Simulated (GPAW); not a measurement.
# Screening of a field by 1T-HfTe2 monolayer, part 2 of 2

How does 1T-HfTe2 monolayer screen a perpendicular field?

GPAW 26.7.0; GPAW, PAW setups; layer in a repeated cell with vacuum, relaxation of atoms and in-plane cell (the session's first sound run).

So far. Step 8 (Field on): The dipole is now 0.0457 e Å, against -0.0013 in the run without a field.

### 9. Field on

Level of this step: GPAW, PAW setups; slab in vacuum (GPAW).

run.py reads:

```python
import json
import numpy as np
from ase import Atoms
from gpaw import GPAW, PW
from gpaw.external import ConstantElectricField

slab = Atoms(
    ['Te', 'Hf', 'Te'],
    positions=[
        [1.98823, 1.14790, 9.00000],
        [-0.00000, 0.00000, 10.76837],
        [-0.00000, 2.29581, 12.53675]],
    cell=[[3.97645, 0.0, 0.0], [-1.98823, 3.44371, 0.0], [0.0, 0.0, 21.5368]],
    pbc=[True, True, False])

slab.calc = GPAW(mode=PW(400), xc='PBE', kpts={'size': (9, 9, 1), 'gamma': True},
                 occupations={'name': 'fermi-dirac', 'width': 0.05}, nbands='160%',
                 convergence={'density': 1e-05}, maxiter=200,
                 poissonsolver={'dipolelayer': 'xy'},
                 external=ConstantElectricField(0.2, [0, 0, 1]),
                 symmetry={'tolerance': 1e-3}, txt='slab.txt')
result = {}
energy = slab.get_potential_energy()
fermi = slab.calc.get_fermi_level()
v = slab.calc.get_electrostatic_potential().mean((0, 1)) - fermi
n = slab.calc.get_pseudo_density().mean((0, 1))
L = slab.cell[2, 2]
z = np.arange(len(v)) * L / len(v)
low, high = slab.positions[:, 2].min(), slab.positions[:, 2].max()
below, above = np.interp([low - 6.8, high + 6.8], z, v)
slopes = [np.interp(x, z, np.gradient(v, z)) for x in (low - 6.8, high + 6.8)]
eps = np.array([[slab.calc.get_eigenvalues(k, s) for k in range(len(slab.calc.get_ibz_k_points()))]
                for s in range(slab.calc.get_number_of_spins())]) - fermi
top, bottom = eps[eps < 0].max(), eps[eps > 0].min()
dipole = slab.get_dipole_moment()[2]
print(f'energy {energy:.4f} eV, Fermi level {fermi:.4f} eV, dipole {dipole:.5f} e A')
print(f'potential 6.8 A off the faces, from the Fermi level: lower {below:.4f} eV, upper {above:.4f} eV')
print(f'slope of the potential there: lower {slopes[0]:.5f}, upper {slopes[1]:.5f} eV/A')
print(f'nearest levels on the mesh: {top:.4f} and {bottom:.4f} eV')
print('magnetic moment', round(slab.get_magnetic_moment(), 3))
result.update(energy=energy, fermi=fermi, dipole=dipole, below=below, above=above, slopes=slopes, edges=[top, bottom],
              z=z.tolist(), v=v.tolist(), n=n.tolist(), positions=slab.positions.tolist(),
              forces=slab.get_forces(apply_constraint=False).tolist(), moments=slab.get_magnetic_moments().tolist())
json.dump(result, open('result.json', 'w'))
```

Run with:

```sh
$ OMP_NUM_THREADS=1 OPENBLAS_NUM_THREADS=1 python run.py
```

Output:

```text
energy -16.3881 eV, Fermi level -1.3063 eV, dipole 0.09146 e A
potential 6.8 A off the faces, from the Fermi level: lower 5.3809 eV, upper 4.1723 eV
slope of the potential there: lower 0.00008, upper -0.00009 eV/A
nearest levels on the mesh: -0.2083 and 0.0381 eV
magnetic moment 0.0
```

Run time: 82 s. Hardware: 1 thread of Arm Neoverse V2, shared host; peak memory 0.31 GiB.

The dipole is now 0.0915 e Å, against -0.0013 in the run without a field.

### 10. In a field

Edit run.py of step 9 so:

```diff
@@ -19,3 +19,3 @@
                  poissonsolver={'dipolelayer': 'xy'},
-                 external=ConstantElectricField(0.2, [0, 0, 1]),
+                 external=ConstantElectricField(0.3, [0, 0, 1]),
                  symmetry={'tolerance': 1e-3}, txt='slab.txt')
```

Output:

```text
energy -16.3995 eV, Fermi level -1.3089 eV, dipole 0.13724 e A
potential 6.8 A off the faces, from the Fermi level: lower 5.6874 eV, upper 3.8738 eV
slope of the potential there: lower 0.00008, upper -0.00009 eV/A
nearest levels on the mesh: -0.2085 and 0.0382 eV
magnetic moment 0.0
```

It took 78 s on 1 thread; peak memory 0.31 GiB.

The electrostatic potential energy of an electron (without an applied field's), less the Fermi level, planar mean oscillates, so the rows of the table below give means over windows of 2 Å about each position, cut where the curve ends. Its maxima inside the range that stand out by 2 % of the span (Å: eV): 3.8: 5.69, 9.9: -4.06, 11.6: -4.55. Its minima: 9.0: -15.0, 10.8: -14.5, 12.5: -16.0.

The electrostatic potential energy of an electron (without an applied field's), less the Fermi level, planar mean by z; means over each step:

```csv
z (Å),"electrostatic potential energy of an electron (without an applied field's), less the Fermi level, planar mean (eV)"
0,5.52
2,5.69
4,5.69
6,5.65
8,-0.691
10,-9.59
12,-9.77
14,1.62
16,3.87
18,3.87
20,3.87
```

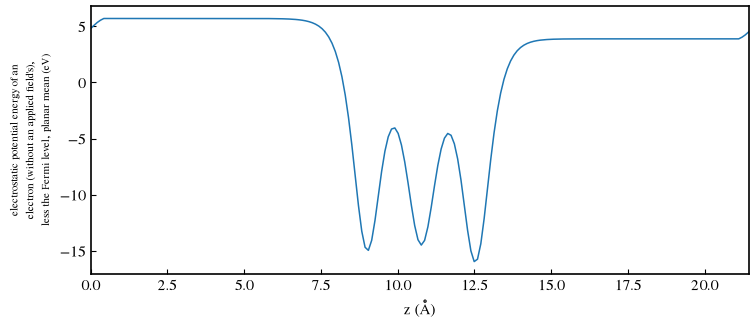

Electrostatic potential energy of an electron (without an applied field's), less the Fermi level, planar mean, plotted against z.

The dipole is now 0.137 e Å, against -0.0013 in the run without a field.

### 11. The series

The members are put on one axis.

This step: induced dipole against applied field (GPAW 26.7.0).

Table of dipole along the normal by field:

```csv
field (V/Å),dipole along the normal (e·Å)
-0.200,-0.0915
-0.100,-0.0457
-0.050,-0.0229
0.000,-0.00135
0.050,0.0229
0.100,0.0457
0.200,0.0915
0.300,0.137
```

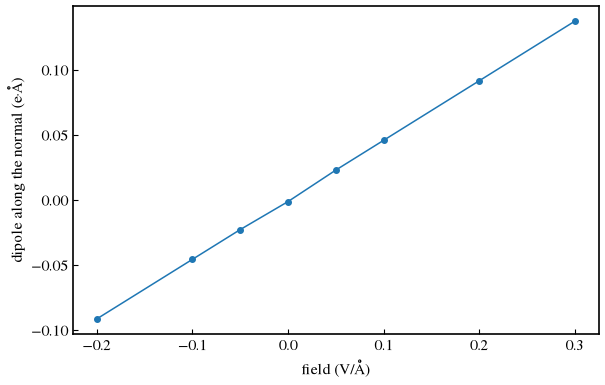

Dipole along the normal against field.

### 12. Outcome

```json
{
 "work function, upper and lower face": "4.778 and 4.769 eV",
 "dipole along the normal": "-0.0013 e Å, near the numerical noise",
 "induced dipole per field": "0.457 e Å per V/Å",
 "out-of-plane polarisability per area, α/(ε0 A)": "6.04 Å"
}
```

The field induces 0.457 e Å per V/Å, a polarisable thickness α/(ε0 A) of 6.04 Å beside 3.54 Å between the outermost nuclei. A perfect conductor would give the distance between its two image planes; a dielectric of thickness t gives t(1 - 1/ε). The induced dipole is linear in the field over this range. The small printed dipole stands for a step of 18 meV from the lower to the upper face, and the probes find 8.5 meV; values this small are near the numerical noise of both. The layer's cell and atoms come from the relaxation; spin-orbit coupling and temperature are left out.

[Logs are printed without paths, hosts, clocks, repeated set-up lines and the standing remarks that a program may print on its own settings, such as how far it seeks lower states.]

[Hosts, paths, dates, database ids (printed as entryN), source tags and the programs' standing remarks are cut or masked in the printed files.]
